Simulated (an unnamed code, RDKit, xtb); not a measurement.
# Isomers of C2H8O4Si2, a sample narrowed down

A sample of isomers of C2H8O4Si2 is drawn. Aim: find which of them has the lowest free energy at 298.15 K, then its properties. The sample is small against all isomers, and the most stable one of this formula need not be in it.

Plan: many cheap relaxations first (GFN2-xTB), then density-functional screening, relaxation at B3LYP/def2-SVP, vibrations (at GFN2-xTB) and a final energy. The numbers are computed, not measured.

## (1) Drawing up candidates

Isomers were taken from a list of plausible structures; this is a sample, not all of them. That gives 9 candidates.

```
label                        SMILES     spin
 c063       O=C(O)C[Si@H](O)O[SiH3]  singlet
 c100    O=CO[C@H]([SiH3])[SiH](O)O  singlet
 c186  O[Si@@H]1OC[C@@H](O[SiH3])O1  singlet
 c388   O[Si@@H]1OC[C@H](O[SiH3])O1  singlet
 c473           O[SiH2]O[SiH]1OCCO1  singlet
 c595     O[SiH2]O[C@@H]1CO[SiH2]O1  singlet
 c630         COC(=O)O[SiH2]O[SiH3]  singlet
 c632          O[Si]1(O[SiH3])OCCO1  singlet
 c863         O=CO[Si](O)(O)C[SiH3]  singlet
```

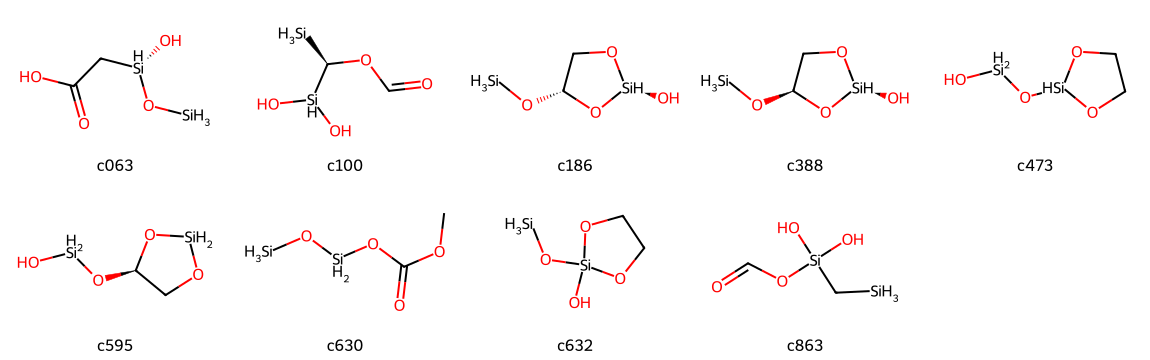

Structural formulas of the candidates.

Candidates are built by distance geometry, with a force field where one applies, in up to four conformers (letters a to d).

## (2) Search with GFN2-xTB

All 33 starts are relaxed the same way. One of them, c063b (taken from a list of plausible isomers, embedded by distance geometry and MMFF94), in full:

File start.xyz:

```xyz
16
c063b
C      0.292228     0.772097     0.644236
C     -0.975613     0.207108     0.168526
O      1.019008     0.369590     1.533924
O      0.609686     1.896289    -0.004111
O     -1.321368    -1.635646     2.440169
O     -0.359250    -2.651344     0.192185
Si    -1.353020    -1.511246     0.779432
Si     0.019440    -3.404994    -1.263965
H      1.472852     2.267593     0.401838
H     -1.807168     0.882872     0.444692
H     -0.965727     0.198472    -0.931350
H     -2.727463    -1.811417     0.311595
H     -0.471896    -1.496984     2.844099
H      1.070827    -4.398245    -1.088237
H      0.319385    -2.393837    -2.241194
H     -1.242993    -4.154372    -1.737575
```

Started as:

```console
xtb start.xyz --gfn 2 --opt
```

The program printed (excerpt; [...] marks lines left out):

```text
* xtb version 6.7.1
[...]
          :  # basis functions                  52          :
[...]
          :  # electrons                        48          :
[...]
          :  Hamiltonian                  GFN2-xTB          :
[...]
          :  net charge                          0          :
          :  unpaired electrons                  0          :
[...]
   *** convergence criteria satisfied after 14 iterations ***
[...]
   *** GEOMETRY OPTIMIZATION CONVERGED AFTER 40 ITERATIONS ***
[...]
   *** convergence criteria satisfied after 3 iterations ***
[...]
         ::                     SUMMARY                     ::
         :::::::::::::::::::::::::::::::::::::::::::::::::::::
         :: total energy             -28.265285518407 Eh    ::
         :: gradient norm              0.000597941967 Eh/a0 ::
         :: HOMO-LUMO gap              4.777044139850 eV    ::
         ::.................................................::
         :: SCC energy               -28.491768366933 Eh    ::
         :: -> isotropic ES            0.122507478454 Eh    ::
         :: -> anisotropic ES          0.000193182265 Eh    ::
         :: -> anisotropic XC         -0.001806133181 Eh    ::
         :: -> dispersion             -0.012521010007 Eh    ::
         :: repulsion energy           0.226482848526 Eh    ::
         :: add. restraining           0.000000000000 Eh    ::
         :: total charge               0.000000000000 e     ::
         :::::::::::::::::::::::::::::::::::::::::::::::::::::
[...]
        24        2.0000           -0.4072581             -11.0821 (HOMO)
        25                         -0.2317050              -6.3050 (LUMO)
[...]
     #   Z          covCN         q      C6AA      α(0)
     1   6          2.750     0.354    20.990     7.502
     2   6          3.700    -0.199    24.599     7.093
     3   8          0.856    -0.467    23.071     6.440
     4   8          1.660    -0.386    20.582     6.124
     5   8          1.575    -0.457    22.039     6.335
     6   8          1.540    -0.436    21.635     6.275
     7  14          3.455     0.606   100.068    19.479
     8  14          3.581     0.518    97.953    19.027
     9   1          0.804     0.326     0.648     1.264
    10   1          0.925     0.053     2.286     2.364
    11   1          0.925     0.050     2.315     2.380
    12   1          0.922    -0.052     4.144     3.184
    13   1          0.811     0.344     0.601     1.217
    14   1          0.919    -0.086     5.088     3.528
[...]
     #   Z sym  total        # sym  WBO       # sym  WBO       # sym  WBO
 ---------------------------------------------------------------------------
     1   6      3.909 --     3      1.689     4      1.122     2      1.060
     2   6      3.971 --     1      1.060    11      0.988    10      0.971
                             7      0.738
     3   8      1.986 --     1      1.689     4      0.155
     4   8      2.188 --     1      1.122     9      0.868     3      0.155
     5   8      2.217 --     7      1.237    13      0.847
     6   8      2.362 --     7      1.130     8      1.044
     7  14      4.065 --     5      1.237     6      1.130    12      0.865
                             2      0.738
     8  14      3.786 --     6      1.044    16      0.895    15      0.895
                            14      0.894
     9   1      0.894 --     4      0.868
    10   1      0.997 --     2      0.971
[...]
molecular dipole:
                 x           y           z       tot (Debye)
 q only:       -0.027      -0.316      -0.696
   full:        0.206       0.239      -0.670       1.883
molecular quadrupole (traceless):
[...]
          | TOTAL ENERGY              -28.265285518407 Eh   |
          | GRADIENT NORM               0.000597941967 Eh/α |
          | HOMO-LUMO GAP               4.777044139850 eV   |
           -------------------------------------------------
[...]
```

## (3) Distinct minima at GFN2-xTB

33 of the 33 relaxations converged; 5 ended on a minimum already found. 28 distinct structures remain, the lowest 22 here:

```csv
label,start,SMILES after,spin,energy (kcal/mol)
c473b,drawn,O[SiH2]O[SiH]1OCCO1,singlet,0.0
c473a,drawn,O[SiH2]O[SiH]1OCCO1,singlet,0.2
c632c,drawn,O[Si]1(O[SiH3])OCCO1,singlet,8.3
c632a,drawn,O[Si]1(O[SiH3])OCCO1,singlet,9.1
c632d,drawn,O[Si]1(O[SiH3])OCCO1,singlet,9.2
c595a,drawn,O[SiH2]O[C@@H]1CO[SiH2]O1,singlet,22.7
c595d,drawn,O[SiH2]O[C@@H]1CO[SiH2]O1,singlet,25.0
c186a,drawn,O[Si@@H]1OC[C@@H](O[SiH3])O1,singlet,25.3
c388a,drawn,O[Si@@H]1OC[C@H](O[SiH3])O1,singlet,25.3
c186c,drawn,O[Si@@H]1OC[C@@H](O[SiH3])O1,singlet,26.5
c186b,drawn,O[Si@@H]1OC[C@@H](O[SiH3])O1,singlet,26.6
c595b,drawn,O[SiH2]O[C@@H]1CO[SiH2]O1,singlet,27.6
c388d,drawn,O[Si@@H]1OC[C@H](O[SiH3])O1,singlet,29.6
c630b,drawn,COC(=O)O[SiH2]O[SiH3],singlet,36.8
c630a,drawn,COC(=O)O[SiH2]O[SiH3],singlet,36.9
c630c,drawn,COC(=O)O[SiH2]O[SiH3],singlet,37.4
c630d,drawn,COC(=O)O[SiH2]O[SiH3],singlet,37.5
c063b,drawn,O=C(O)C[Si@H](O)O[SiH3],singlet,50.9
c063d,drawn,O=C(O)C[Si@H](O)O[SiH3],singlet,50.9
c063c,drawn,O=C(O)C[Si@H](O)O[SiH3],singlet,50.9
c063a,drawn,O=C(O)C[Si@H](O)O[SiH3],singlet,51.4
c863c,drawn,O=CO[Si](O)(O)C[SiH3],singlet,75.7
```

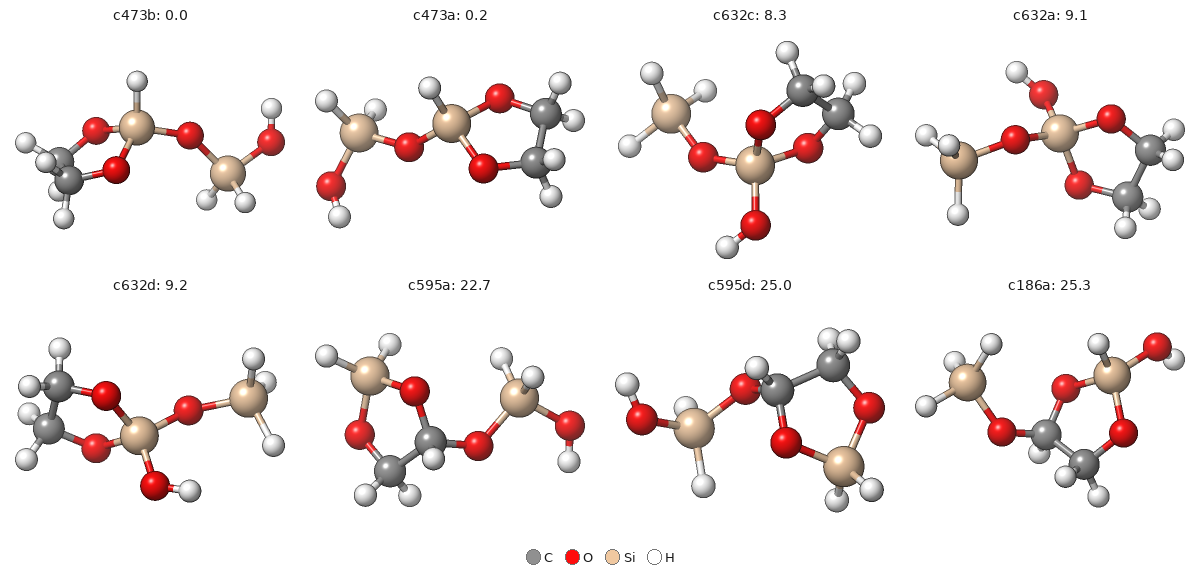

The 8 lowest minima that did not fall apart, with their GFN2-xTB energies in kcal/mol.

## (4) Second filter: single points

A choice of the minima (the low ones first, few conformers of a pattern, up to a cap) and the lowest that fell apart get a single point at r2SCAN-D4/def2-SVP on the tight-binding geometry, and one at HF/STO-3G for comparison. The lowest singlets are also tried as triplets at the same geometry (label ending in t). Within 30 kcal/mol but not screened, among others: c632d, c186b, c595b. The first, c473b:

File input.yaml:

```yaml
crystal:
  periodic: [false, false, false]
  atoms:
    - {symbol: C, position_ang: [0.429153, 1.763960, 0.222880]}
    - {symbol: C, position_ang: [1.453619, 0.688689, 0.657744]}
    - {symbol: O, position_ang: [-1.532280, -3.469922, -2.585301]}
    - {symbol: O, position_ang: [-1.168021, -1.486713, -0.940896]}
    - {symbol: O, position_ang: [-0.683677, 1.113380, -0.316039]}
    - {symbol: O, position_ang: [0.802621, -0.547956, 0.692397]}
    - {symbol: Si, position_ang: [-0.955220, -1.959277, -2.491991]}
    - {symbol: Si, position_ang: [-0.749829, -0.439038, 0.192016]}
    - {symbol: H, position_ang: [-1.948453, -3.879192, -1.830600]}
    - {symbol: H, position_ang: [-1.759614, -1.072852, -3.323313]}
    - {symbol: H, position_ang: [0.461725, -2.005620, -2.829484]}
    - {symbol: H, position_ang: [-1.681210, -0.661088, 1.279430]}
    - {symbol: H, position_ang: [0.842010, 2.436501, -0.532189]}
    - {symbol: H, position_ang: [0.108869, 2.352109, 1.089283]}
    - {symbol: H, position_ang: [2.283536, 0.623401, -0.053044]}
    - {symbol: H, position_ang: [1.853453, 0.908402, 1.651953]}
basis:
  gaussian: {orbitals: def2-SVP}
magnetization: {spin_polarized: false, initial_magnetization: 0}
hamiltonian: {xc: r2scan, dispersion: d4}
scf: {lower_state_search: "off"}
```

Started as:

```console
dft run input.yaml --threads 4 --pin off --max-ram 7830MiB --events-out events.jsonl --progress --plain --runs-dir runs
```

The program printed (excerpt; [...] marks lines left out):

```text
Warning: RAYON_NUM_THREADS=4 ignored (pool sized by the plan → 4); use --threads N
Functional definition: r2SCAN
  name "r2SCAN"
[...]
1744 factors; their error is unknown
[...]
mean field -26133.07370507 eV, -960.3727450277 hartree, gradient 4.6e-6 eV, S^2 0.000000; 0 other end points of the search recorded, 0 dependent functions left out
reference -26133.07371844 eV, -960.3727455193 hartree; 40, 40 occupied and 120, 120 virtual orbitals, 1744 factors
Total energy: -26133.18153573 eV, -960.3767077314 hartree
Checks for a lower state left out: stability, starts, cluster_reference, orbital_swaps, neighbouring_geometries, increment
```

Wall time 2.1 s (4 threads of Arm Neoverse V1, shared host); peak memory 0.22 GiB.

Relative energies in kcal/mol, each column from its lowest structure that stays in one piece:

| label | SMILES | spin | GFN2-xTB | HF/STO-3G | r2SCAN-D4/def2-SVP |
| --- | --- | --- | --- | --- | --- |
| c632c | O[Si]1(O[SiH3])OCCO1 | singlet | 8.3 | 0.0 | 0.0 |
| c632a | O[Si]1(O[SiH3])OCCO1 | singlet | 9.1 | 1.5 | 1.4 |
| c473b | O[SiH2]O[SiH]1OCCO1 | singlet | 0.0 | 8.0 | 4.1 |
| c473a | O[SiH2]O[SiH]1OCCO1 | singlet | 0.2 | 8.6 | 5.6 |
| c186a | O[Si@@H]1OC[C@@H](O[SiH3])O1 | singlet | 25.3 | 27.1 | 36.8 |
| c388a | O[Si@@H]1OC[C@H](O[SiH3])O1 | singlet | 25.3 | 30.4 | 36.8 |
| c388d | O[Si@@H]1OC[C@H](O[SiH3])O1 | singlet | 29.6 | 29.3 | 37.8 |
| c186c | O[Si@@H]1OC[C@@H](O[SiH3])O1 | singlet | 26.5 | 28.6 | 37.9 |
| c595d | O[SiH2]O[C@@H]1CO[SiH2]O1 | singlet | 25.0 | 32.8 | 41.9 |
| c595a | O[SiH2]O[C@@H]1CO[SiH2]O1 | singlet | 22.7 | 31.5 | 42.8 |
| c632ct | O[Si]1(O[SiH3])OCCO1 | triplet | – | – | 154.8 |
| c473bt | O[SiH2]O[SiH]1OCCO1 | triplet | – | – | 171.0 |

Measured from c632c, GFN2-xTB misplaces c595a by 28 kcal/mol against r2SCAN-D4/def2-SVP, so minima dropped on its energies alone could hide the lowest isomer.

## (5) Third filter: density-functional geometries

3 candidates are relaxed at B3LYP/def2-SVP (chosen among the lowest in one piece, one conformer a pattern). The first, c632c:

File input.yaml:

```yaml
crystal:
  periodic: [false, false, false]
  atoms:
    - {symbol: C, position_ang: [0.530177, 0.685400, -1.210278]}
    - {symbol: C, position_ang: [-0.675327, 1.161891, -2.049875]}
    - {symbol: O, position_ang: [-2.051078, -1.932013, -0.857098]}
    - {symbol: O, position_ang: [-2.135596, -0.207537, 1.095590]}
    - {symbol: O, position_ang: [0.113052, -0.411583, -0.445755]}
    - {symbol: O, position_ang: [-1.842592, 0.725329, -1.410234]}
    - {symbol: Si, position_ang: [-1.516916, -0.489792, -0.367168]}
    - {symbol: Si, position_ang: [-2.162413, 0.880298, 2.306864]}
    - {symbol: H, position_ang: [-2.610253, -2.433357, -0.271078]}
    - {symbol: H, position_ang: [-0.824522, 0.965090, 2.894265]}
    - {symbol: H, position_ang: [-2.581040, 2.184756, 1.794221]}
    - {symbol: H, position_ang: [-3.144287, 0.271046, 3.199280]}
    - {symbol: H, position_ang: [0.863159, 1.480105, -0.533401]}
    - {symbol: H, position_ang: [1.364401, 0.376550, -1.843509]}
    - {symbol: H, position_ang: [-0.640910, 0.718673, -3.050271]}
    - {symbol: H, position_ang: [-0.703325, 2.249990, -2.135068]}
basis:
  gaussian:
    orbitals: def2-SVP
hamiltonian:
  xc: {name: B3LYP}
scf:
  lower_state_search: "off"
relax:
  f_tol: 0.006
```

Started as:

```console
dft run input.yaml --threads 4 --pin off --max-ram 7830MiB --events-out events.jsonl --progress --plain --runs-dir runs
```

The program printed (excerpt; [...] marks lines left out):

```text
Warning: RAYON_NUM_THREADS=4 ignored (pool sized by the plan → 4); use --threads N
[...]
Functional definition: B3LYP
  name "B3LYP"
[...]
1664 factors; integrals over basis functions are off by at most 5.0e-4 eV
[...]
mean field -26140.94611550 eV, -960.6620507748 hartree, gradient 9.0e-6 eV, S^2 0.000000; 0 other end points of the search recorded, 0 dependent functions left out
[...]
reference -26140.94641713 eV, -960.6620618597 hartree; 40, 40 occupied and 120, 120 virtual orbitals, 1664 factors
relax step   1: F+E_penalty+E_count = -26140.94611550 eV  Δ(F+E_penalty+E_count) = +0.000e0 eV  max|allowed force component| = 7.752e-1 eV/Å  Δτ_max = 0.0000 Å  (15 SCF iters, accepted)
[...]
relax step   8: F+E_penalty+E_count = -26141.17587199 eV  Δ(F+E_penalty+E_count) = -1.174e-4 eV  max|allowed force component| = 5.254e-3 eV/Å  Δτ_max = 0.0127 Å  (20 SCF iters, accepted)
[...]
Atom 7 at    -2.238659     0.847221     2.391401 Å, force     0.002173    -0.000144    -0.000657 eV/Å
Atom 8 at    -2.811736    -2.304591    -0.364502 Å, force    -0.000116     0.000812    -0.001219 eV/Å
Atom 9 at    -0.901441     1.346134     2.822522 Å, force    -0.001431     0.002982    -0.002155 eV/Å
Atom 10 at    -3.087513     2.000610     1.981420 Å, force    -0.003296    -0.001205     0.000309 eV/Å
Atom 11 at    -2.887995     0.127748     3.519980 Å, force     0.002855    -0.000746     0.001222 eV/Å
Atom 12 at     0.932272     1.429071    -0.544846 Å, force    -0.000121    -0.001412    -0.000478 eV/Å
Atom 13 at     1.461548     0.382554    -1.891792 Å, force     0.000560     0.000172     0.000295 eV/Å
Atom 14 at    -0.617872     0.646922    -3.084160 Å, force    -0.000111     0.000942     0.002213 eV/Å
Atom 15 at    -0.548680     2.236537    -2.271849 Å, force     0.000966    -0.001432     0.000537 eV/Å
Dipole moment:    -0.002954     0.201509     0.095774 e Å
Checks for a lower state left out: stability, starts, cluster_reference, orbital_swaps, neighbouring_geometries, increment
```

Wall time 80 s (4 threads of Arm Neoverse V1, shared host); peak memory 0.45 GiB.

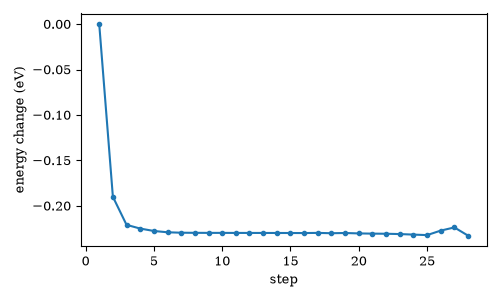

Energy along the run, all evaluated steps.

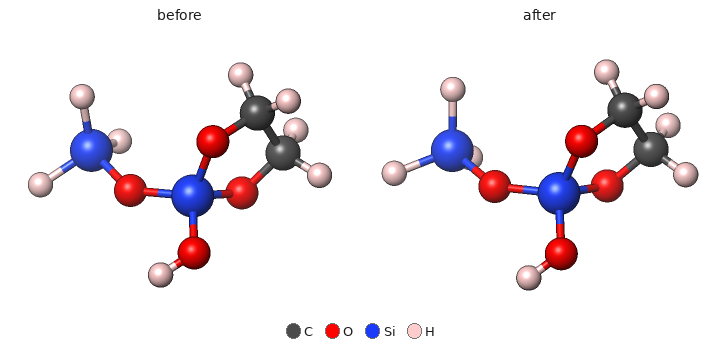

Before and after, at one scale.

After the run. Bond lengths: C1–C2 1.546 Å, C1–O5 1.425 Å, C2–O6 1.425 Å, O3–Si7 1.641 Å, O4–Si7 1.641 Å, O5–Si7 1.666 Å, O6–Si7 1.669 Å, O4–Si8 1.668 Å, O3–H9 0.964 Å, Si8–H10 1.491 Å, Si8–H11 1.490 Å, Si8–H12 1.488 Å, C1–H13 1.106 Å, C1–H14 1.102 Å, C2–H15 1.106 Å, C2–H16 1.102 Å. Some angles: C1–C2–O6 107.0°, C2–C1–O5 107.2°, C1–O5–Si7 110.3°, C2–O6–Si7 109.7°, O3–Si7–O4 107.3°, O3–Si7–O5 110.4°, O3–Si7–O6 115.1°, O4–Si7–O5 115.9°, O4–Si7–O6 111.3°, O5–Si7–O6 96.9°.

## (6) Ranking at B3LYP/def2-SVP

| label | spin | r2SCAN-D4/def2-SVP (kcal/mol) | B3LYP/def2-SVP, relaxed (kcal/mol) | time |
| --- | --- | --- | --- | --- |
| c632c | singlet | 0.0 | 0.0 | 80 s |
| c473b | singlet | 4.1 | 1.1 | 73 s |
| c186a | singlet | 36.8 | 34.0 | 48 s |

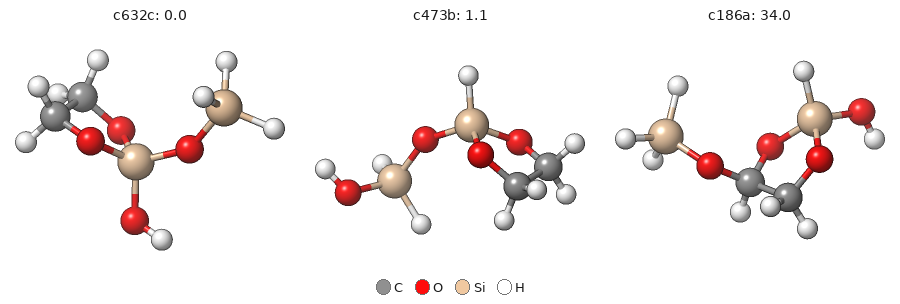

The relaxed structures, with energies at B3LYP/def2-SVP in kcal/mol.

## (7) Harmonic analysis of the finalists

The lowest few in one piece go on as finalists. In this search the thermal terms come from GFN2-xTB at its own nearest minimum. The first, c632c:

File start.xyz:

```xyz
16
c632c
C      0.601209     0.649890    -1.257258
C     -0.596149     1.149210    -2.098908
O     -2.133659    -1.901445    -0.918136
O     -2.073358    -0.231023     1.129590
O      0.161348    -0.500047    -0.539941
O     -1.779532     0.831794    -1.371258
Si    -1.497253    -0.485741    -0.385778
Si    -2.238659     0.847221     2.391401
H     -2.811736    -2.304591    -0.364502
H     -0.901441     1.346134     2.822522
H     -3.087513     2.000610     1.981420
H     -2.887995     0.127748     3.519980
H      0.932272     1.429071    -0.544846
H      1.461548     0.382554    -1.891792
H     -0.617872     0.646922    -3.084160
H     -0.548680     2.236537    -2.271849
```

Started as:

```console
xtb start.xyz --gfn 2 --ohess tight
```

The program printed (excerpt; [...] marks lines left out):

```text
* xtb version 6.7.1
[...]
          :  # basis functions                  52          :
[...]
          :  # electrons                        48          :
[...]
          :  Hamiltonian                  GFN2-xTB          :
[...]
          :  net charge                          0          :
          :  unpaired electrons                  0          :
[...]
   *** convergence criteria satisfied after 13 iterations ***
[...]
   *** GEOMETRY OPTIMIZATION CONVERGED AFTER 24 ITERATIONS ***
[...]
   *** convergence criteria satisfied after 3 iterations ***
[...]
         ::                     SUMMARY                     ::
         :::::::::::::::::::::::::::::::::::::::::::::::::::::
         :: total energy             -28.333197200331 Eh    ::
         :: gradient norm              0.000527186829 Eh/a0 ::
         :: HOMO-LUMO gap              6.305861754421 eV    ::
         ::.................................................::
         :: SCC energy               -28.540376858917 Eh    ::
         :: -> isotropic ES            0.124190353710 Eh    ::
         :: -> anisotropic ES         -0.006669034605 Eh    ::
         :: -> anisotropic XC         -0.004411223508 Eh    ::
         :: -> dispersion             -0.012087449368 Eh    ::
         :: repulsion energy           0.207179658586 Eh    ::
         :: add. restraining           0.000000000000 Eh    ::
         :: total charge               0.000000000000 e     ::
         :::::::::::::::::::::::::::::::::::::::::::::::::::::
[...]
        24        2.0000           -0.4164101             -11.3311 (HOMO)
        25                         -0.1846739              -5.0252 (LUMO)
[...]
molecular dipole:
                 x           y           z       tot (Debye)
 q only:       -0.031       0.348       0.536
   full:        0.199       0.360       0.150       1.113
molecular quadrupole (traceless):
[...]
          | TOTAL ENERGY              -28.333197200333 Eh   |
          | TOTAL ENTHALPY            -28.214832422891 Eh   |
          | TOTAL FREE ENERGY         -28.264001946263 Eh   |
          | GRADIENT NORM               0.000527107716 Eh/α |
[...]
```

## (8) Thermal terms of the finalists

As xtb prints them, at 298.15 K, with its own treatment of low modes:

```csv
label,SMILES,spin,lowest mode (cm⁻¹),zero-point (kcal/mol),G − E (kcal/mol)
c632c,O[Si]1(O[SiH3])OCCO1,singlet,35,66.8,43.4
c473b,O[SiH2]O[SiH]1OCCO1,singlet,13,67.3,43.8
c186a,O[Si@@H]1OC[C@@H](O[SiH3])O1,singlet,41,65.8,43.2
```

(Continued in part 2 of 2.)
